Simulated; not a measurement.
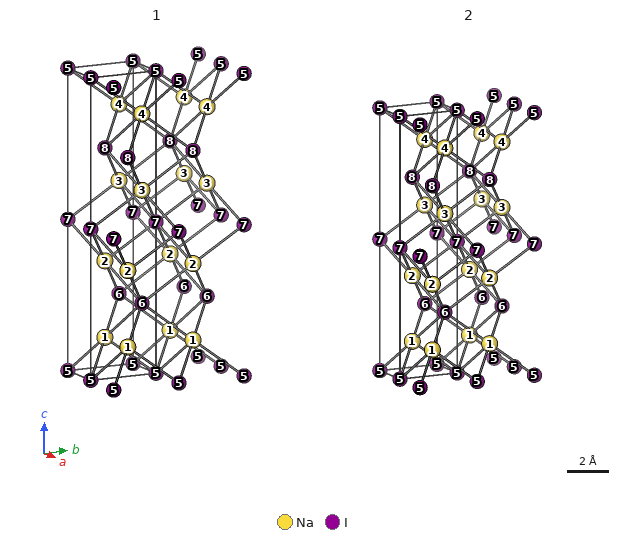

Two geometries of a crystal of NaI (a generated structure, set up in P6_3/mmc) (coarse preliminary run), drawn at one scale. One is the start of a relaxation, the other its converged end. The picture is a ball-and-stick view of the cell of the calculation, repeated 2 × 2 × 1 with one cell outlined, seen slightly off an axis.

These are results of an electronic-structure code, DFT PBE, scalar-relativistic, plane waves, PAW, not measurements. Set-up: plane-wave cutoff 420 eV; k-point mesh 6 × 6 × 2; occupations gaussian; smearing width 0.1 eV; no spin polarisation; cell and atoms relaxed; force threshold 0.04 eV/Å; at most 70 steps.

Q: Which of the two is the end point?

A: Structure 1 is the relaxed one. Over 5 accepted moves (7 points after the start) the energy falls by 435 meV per atom. The largest force component goes from 0.12 to 0.0014 eV/Å. The pressure goes from 17.32 to 0.30 GPa. The SCF was repeated twice at an unchanged geometry on a basis and grid sized afresh for the cell, which shifted the energy by 12.4 meV per atom at most. The largest moves relative to the cell, 0.022 Å, are those of Na1, Na2, Na3 and Na4. Na4 goes along +c. I stays in place. The drawn cell changes as follows: a = b 3.999 → 4.560 Å (+14.0 %), c 13.178 → 15.174 Å (+15.1 %); the volume changes by +49.7 %. Among the contacts that change: Na1–Na2 3.295 → 3.838 Å, Na1–I6 2.836 → 3.258 Å, Na1–I5 2.836 → 3.232 Å. The space group stays P6_3/mmc (No. 194). Cost: 2.8 min on 1 thread of Intel(R) Xeon(R) Processor @ 2.50GHz (Skylake/Cascade Lake), on a shared host, peak memory 0.59 GiB.
